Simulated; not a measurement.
```xyz
16
charge 0, multiplicity 1
H     0.0729   -0.9169   -1.5155
H    -0.5696   -1.1557   -1.7712
H     2.0591   -0.1788   -0.7248
H     1.4166   -0.4176   -0.9806
H    -0.4978   -1.6061    0.5616
H    -1.1403   -1.8449    0.3059
H     1.4884   -0.8680    1.3522
H     0.8459   -1.1067    1.0965
H    -0.8459    1.1067   -1.0965
H    -1.4884    0.8680   -1.3522
H     1.1403    1.8449   -0.3059
H     0.4978    1.6061   -0.5616
H    -1.4166    0.4176    0.9806
H    -2.0591    0.1788    0.7248
H     0.5696    1.1557    1.7712
H    -0.0729    0.9169    1.5155
```

Geometry: a fixed input geometry, not necessarily a minimum.

Work out the structure from the coordinates.

The species is H₁₆. SMILES: `[H][H].[H][H].[H][H].[H][H].[H][H].[H][H].[H][H].[H][H]`. Judged by distances it falls into 8 fragments: H2, H2, H2, H2, H2, H2, H2, H2. It has no ring.

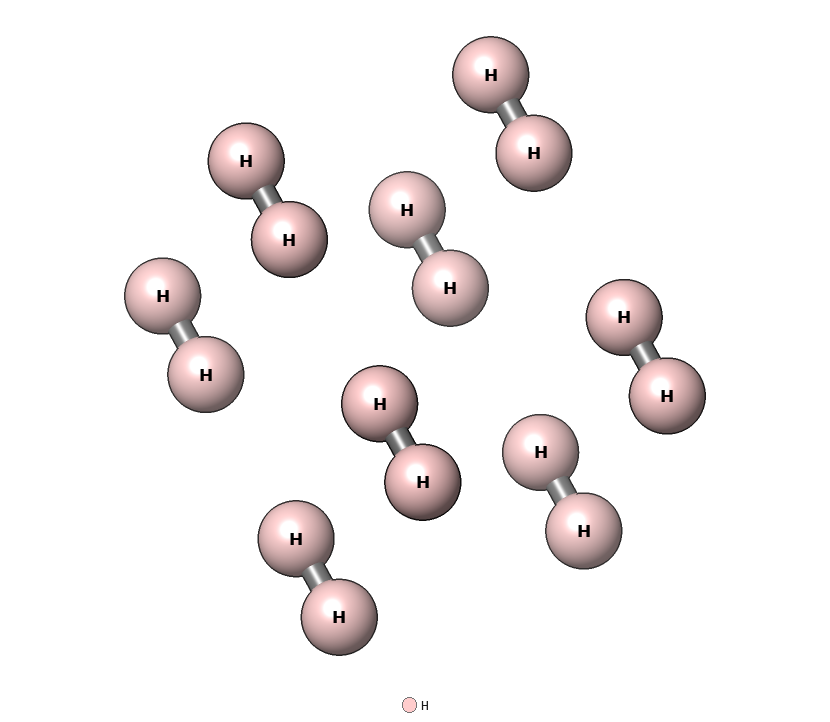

(Drawn from a calculation with the program.)
